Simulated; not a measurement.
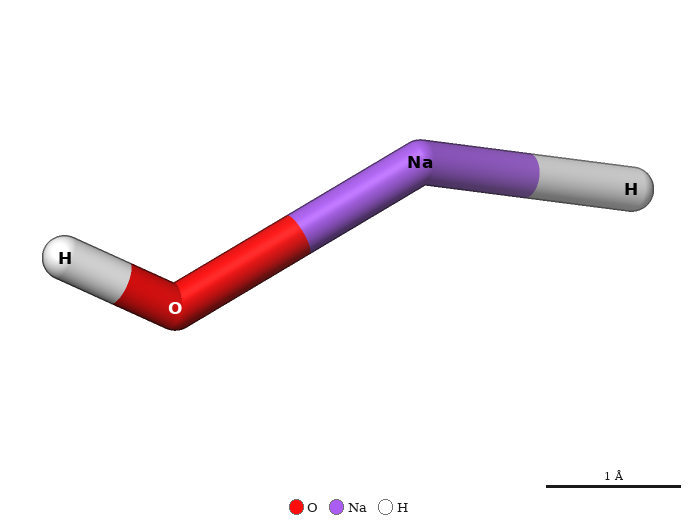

Starting geometry of the run.

The calculation was set up as follows.

```yaml
crystal:
  periodic: [false, false, false]
  atoms:
    - {symbol: O, position_ang: [-0.207170, 0.065126, -0.142806]}
    - {symbol: Na, position_ang: [1.556367, -0.488686, 1.072600]}
    - {symbol: H, position_ang: [2.044487, -0.915591, 2.932812]}
    - {symbol: H, position_ang: [-0.338498, -0.080628, -1.085806]}
basis:
  gaussian: {orbitals: def2-SVP}
total_charge: 1
hamiltonian: {xc: pbe, dispersion: d4}
relax: {f_tol: 0.03, max_steps: 250}
```

Command:

```sh
dft run in.yaml --threads 2 --pin off --events-out ev --progress --plain --max-ram 4352MiB
```

What the program printed (its end):

```
mean field -6482.55121516 eV, -238.2293631260 hartree, gradient 9.6e-6 eV, S^2 0.000000; 1 other end points of the search recorded, 0 dependent functions left out
the calculation of the forces begins
reference -6482.55126377 eV, -238.2293649127 hartree; 10, 10 occupied and 29, 29 virtual orbitals, 434 factors
Total energy: -6482.57080914 eV, -238.2300831914 hartree
Atom 0 at     0.653231    -0.452796     0.893885 Å, force    -0.000582     0.015265    -0.026976 eV/Å
Atom 1 at     1.637267     0.390133    -0.879713 Å, force    -0.000524    -0.001869     0.001493 eV/Å
Atom 2 at     1.057140    -0.686906     1.752122 Å, force    -0.002197    -0.008503     0.016344 eV/Å
Atom 3 at    -0.292452    -0.670210     1.010506 Å, force     0.003303    -0.004894     0.009139 eV/Å
Dipole moment:     0.209127     0.183183    -0.377417 e Å
```

Time and hardware: the run behind this (4 atoms in its input) took 21 s on 2 threads of Arm Neoverse V2. The host was shared, so the time is rough. The program was a development build.
